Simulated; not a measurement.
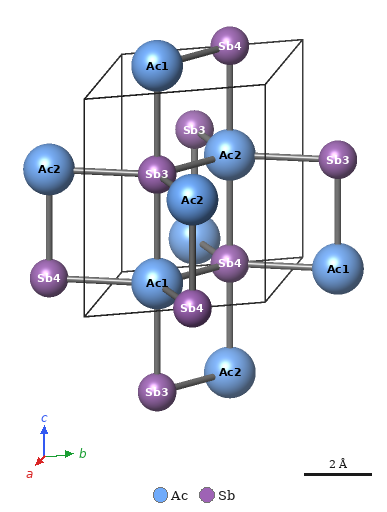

A crystal of AcSb (built on the wurtzite type) (coarse preliminary run), before the relaxation. Style: ball-and-stick. Shown: the cell of the calculation, from a free direction.

Case: volume 48.395 Å^3/atom.

Theory: DFT PBE, scalar-relativistic, plane waves, PAW.

Input
```yaml
crystal:
  lattice:
    - [5.7519724719, 0.0, 0.0]
    - [-2.875986236, 4.9813542826, 0.0]
    - [0.0, 0.0, 6.7560868177]
  atoms:
    - { symbol: Ac, position: [0.6666666667, 0.3333333333, 0.0621416284] }
    - { symbol: Ac, position: [0.3333333333, 0.6666666667, 0.5621416284] }
    - { symbol: Sb, position: [0.6666666667, 0.3333333333, 0.5630583716] }
    - { symbol: Sb, position: [0.3333333333, 0.6666666667, 0.0630583716] }
basis:
  ecutwfc: 600
  ecutrho_ratio: 5
kpoints:
  mp_grid: { grid: [4, 4, 2] }
hamiltonian:
  xc: pbe
scf:
  occupations: { method: gaussian, width: 0.05 }
output:
  forces: true
  stress: true
  eigenvalues: true
relax:
  f_tol: 0.04
  max_steps: 40
  cell: { stress_tol: 0.4, fix: [volume] }
```

Where does the relaxation end?

Over 1 accepted move (2 points after the start) the energy falls by 0.5 meV per atom. The largest force component goes from 0.011 to 0.0044 eV/Å. The pressure goes from −0.01 to −0.04 GPa. At 1 point the geometry stayed and the basis and grid were re-selected for the new cell (energy shift of less than 0.05 meV per atom at most each time). No atom moves by more than 0.005 Å relative to the cell. The drawn cell changes at constant volume: a = b 5.752 → 5.736 Å (−0.3 %), c 6.756 → 6.793 Å (+0.5 %). Among the contacts that change: Ac1–Sb3 3.372 → 3.394 Å, Ac1–Sb4 3.321 → 3.312 Å. The space group (tolerance 0.01 Å) goes from P6_3mc (No. 186) to P6_3/mmc (No. 194).

History of the run:

| step | E − E(0), meV/atom | largest force component, eV/Å | pressure, GPa | note |
| --- | --- | --- | --- | --- |
| 0 | 0.00 | 0.0114 | -0.01 |  |
| 1 | -0.47 | 0.0043 | -0.04 |  |
| 2 | -0.47 | 0.0044 | -0.04 | same geometry, new basis |

The structure at the end:

```xyz
4
Lattice="5.7364 0.0000 0.0000 -2.8682 4.9679 0.0000 0.0000 0.0000 6.7929" Properties=species:S:1:pos:R:3 pbc="T T T"
Ac    2.8682    1.6560    0.4238
Ac    0.0000    3.3119    3.8202
Sb    2.8682    1.6560    3.8231
Sb    0.0000    3.3119    0.4267
```

Time and hardware: the PBE fixed-volume relaxation behind this (4 atoms in its input) took 58 s of wall time on 2 threads (processor not recorded). The program was a development build.
